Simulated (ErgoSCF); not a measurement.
# GeF2 (SMILES [F][Ge][F]): UPBE with 40 % exact exchange/Turbomole-TZVP

What is the vertical ionisation energy of GeF2 at UPBE with 40 % exact exchange/Turbomole-TZVP? 

Program for the calculation: ErgoSCF 3.8.

6 further runs of the same task are left out: 6 set aside as unsound or not needed.

## 1. Starting point

GeF2: 3 atoms, total charge 0, spin state singlet. SMILES: `[F][Ge][F]`. Geometry: relaxed at PBE0-D4/def2-TZVP.

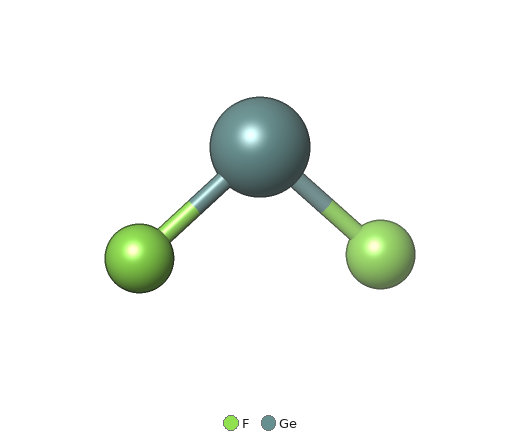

The structure, seen from a chosen angle (fluorine green, germanium teal).

## 2. A single-point energy at UPBE with 40 % exact exchange/Turbomole-TZVP

File input.ego:

```
set_nthreads(1)
molecule_inline
F  -1.27726589 -2.08210024 -0.94013875
Ge 1.20470040 -0.55784715 0.60509031
F  0.05215644 2.51730417 0.31010406
EOF
charge = 0
XC.type = "Turbo"
scf.use_diagonalization = 1
scf.output_mulliken_pop = 1
basis = "Turbomole-TZVP"
scf.max_number_of_iterations = 80
scf.force_unrestricted = 1
scf.starting_guess_disturbance = 0.05
tmpdir = "."
run "Combine hf=0.4 pbex=0.6 pbec=1"
```

On the command line:

```console
$ ergo < input.ego
```

Standard output:

```text
[...]
INDF Weighted mixed functional:
[...]
INSC Energy   1 =      -1243.62388043308
[...]
INDE E_LUMO =         -0.08103889466
[...]
INSC Energy  27 =      -2276.42206124468  ( diff     -0.000000000011823 )
[...]
RESC CONVERGED after  27 iterations.
RESC FINAL ENERGY:      -2276.42206124468
RESC FINAL <S2> =          0.00000000003
[...]
INSC SCF: dipole_moment_x [atomic units] =       0.90499596
INSC SCF: dipole_moment_y [atomic units] =      -0.38626631
INSC SCF: dipole_moment_z [atomic units] =       0.45820501
[...]
```

Wall time 92 s (1 thread of Intel Xeon Platinum 8375C at 2.90GHz (Ice Lake), shared host); peak memory 0.26 GiB.

## 3. The doublet cation at the same level

File run.inp:

```
set_nthreads("env")
basis = "Turbomole-TZVP"
scf.max_number_of_iterations = 80
spin_polarization = 1
scf.use_diagonalization = 1
tmpdir = "."
scf.starting_guess_disturbance = 0.05
scf.output_mulliken_pop = 1
XC.type = "Turbo"
charge = 1
molecule_inline
F     -1.27726589    -2.08210024    -0.94013875
Ge     1.20470040    -0.55784715     0.60509031
F      0.05215644     2.51730417     0.31010406
EOF
run "Combine hf=0.4 pbex=0.6 pbec=1"
```

On the command line:

```console
$ ergo < run.inp
```

Standard output:

```text
[...]
INDF Weighted mixed functional:
[...]
INSC Energy   1 =      -1226.71311203442
[...]
INDE E_LUMO =         -0.50468234376
[...]
INSC Energy  22 =      -2275.98935457393  ( diff     -0.000000000001819 )
[...]
RESC CONVERGED after  22 iterations.
RESC FINAL ENERGY:      -2275.98935457393
RESC FINAL <S2> =          0.76025336429
[...]
INSC SCF: dipole_moment_x [atomic units] =       1.96551464
INSC SCF: dipole_moment_y [atomic units] =      -0.88251648
INSC SCF: dipole_moment_z [atomic units] =       0.99030144
[...]
```

It took 82 s on 1 thread of Intel Xeon Platinum 8375C at 2.90GHz (Ice Lake), shared host; peak memory 0.26 GiB.

## 4. Outcome

At UPBE with 40 % exact exchange/Turbomole-TZVP:

| quantity | value |
| --- | --- |
| singlet GeF2: total energy | -2276.42206 Eh |
| singlet GeF2: dipole moment | 2.76 D |
| doublet cation: total energy | -2275.98935 Eh |
| doublet cation: ⟨S²⟩ | 0.760 |
| vertical ionisation energy (to the doublet cation) | 11.775 eV |

The vertical ionisation energy comes to 11.77 eV (272 kcal/mol). Mulliken charges (singlet GeF2) run from -0.44 on F3 to +0.88 on Ge2.
